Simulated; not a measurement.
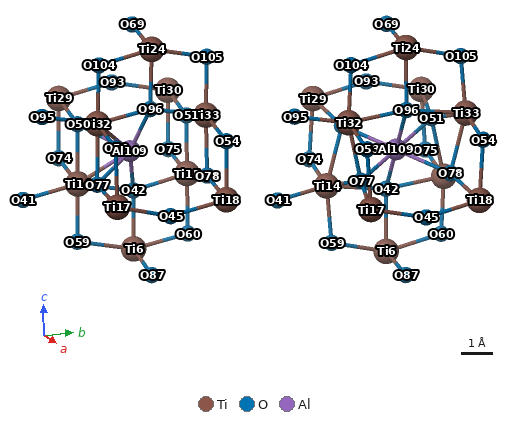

Two geometries of a defect cell of composition Ti36O72Al, drawn at one scale. One is the start of a relaxation, the other its converged end. The picture is a ball-and-stick view of the atoms within 4.2 Å of the atom that moves most (axes of the cell of the calculation (origin shifted)), seen slightly off an axis.

Theory: DFT, PBEsol, PAW, plane waves. Set-up: plane-wave cutoff 420 eV; k-point mesh 1 × 1 × 1; mesh shifted by (0.25, 0.25, 0.25); collinear spin; atoms relaxed in a fixed cell; force threshold 0.03 eV/Å; at most 80 steps.

Question: Which one is relaxed?

Answer: The right one is the relaxed one. The atoms of the start lie slightly off their symmetric places, so part of the fall in energy undoes that. The energy falls by 7.442 eV per cell of the calculation in 5 geometry steps. Largest force component: 7.9 eV/Å at the start, 0.026 eV/Å at the end. Al109 moves most: 0.43 Å along +b. By element the largest moves are Al 0.43 Å, O 0.38 Å, Ti 0.23 Å. The cell stays as it was. Among the contacts that change: O78–Al109 2.637 → 1.936 Å, O51–Al109 2.609 → 1.937 Å, Ti14–Al109 2.111 → 2.628 Å, Ti15–Ti33 3.023 → 3.357 Å. New bonds form, among them: O51–Al109 (2.61 → 1.94 Å), O78–Al109 (2.64 → 1.94 Å). Bond angles that change, for instance: O42–Al109–O96 154.4° → 180.0°, Ti14–O42–Al109 67.0° → 85.1°, O77–Ti32–O96 101.0° → 83.5°. Cost: 10 s on 1 × NVIDIA GB200 with 8 threads of Arm Neoverse-V2, peak memory 2.1 GiB.
